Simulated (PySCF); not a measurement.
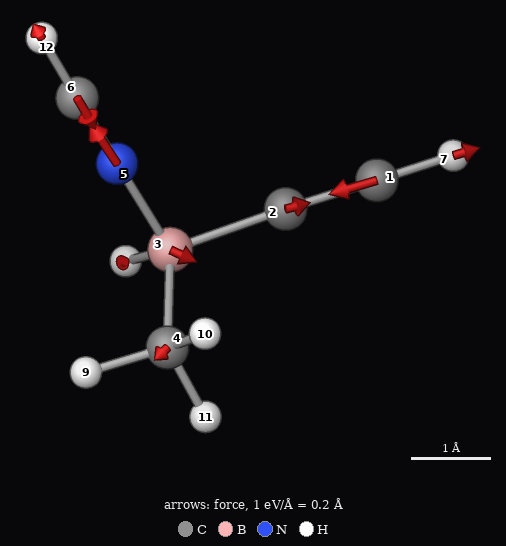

Starting geometry of C₄H₆BN with the computed forces as red arrows. Style: ball-and-stick. Shown at a tilt.

The start comes from GFN2-xTB. Its atoms were then displaced at random by about 0.01 Å.

These are results of PBE0-D3(BJ)/def2-SVP geometry optimisation, gas phase (PySCF), not measurements. 

**What follows when this structure is relaxed?**

It isn't relaxed: the largest force vector, on the N atom, is 3.76 eV/Å. The final displacements have little in common with the starting forces (cosine between the two patterns 0.24). After 5 geometry steps the energy has fallen by 0.253 eV. An H atom moves most after the best rigid fit: 0.19 Å. By element the largest moves are H 0.19 Å, N 0.12 Å, C 0.10 Å, B 0.09 Å. Among the contacts that change: B–N 1.459 → 1.573 Å, B–H 1.184 → 1.229 Å, C–H 1.034 → 1.075 Å, C–H 1.050 → 1.080 Å. Among the angles between lasting bonds that change: N–B–H 106.1° → 101.7°, C–B–C 111.3° → 115.7°, B–N–C 175.4° → 179.3°.

A run of the PBE0-D3(BJ)/def2-SVP geometry optimisation behind this (12 atoms in its input) took 28 s on one thread of Arm Neoverse V1, with a peak memory of 0.47 GiB. The host was shared, so the time is rough.
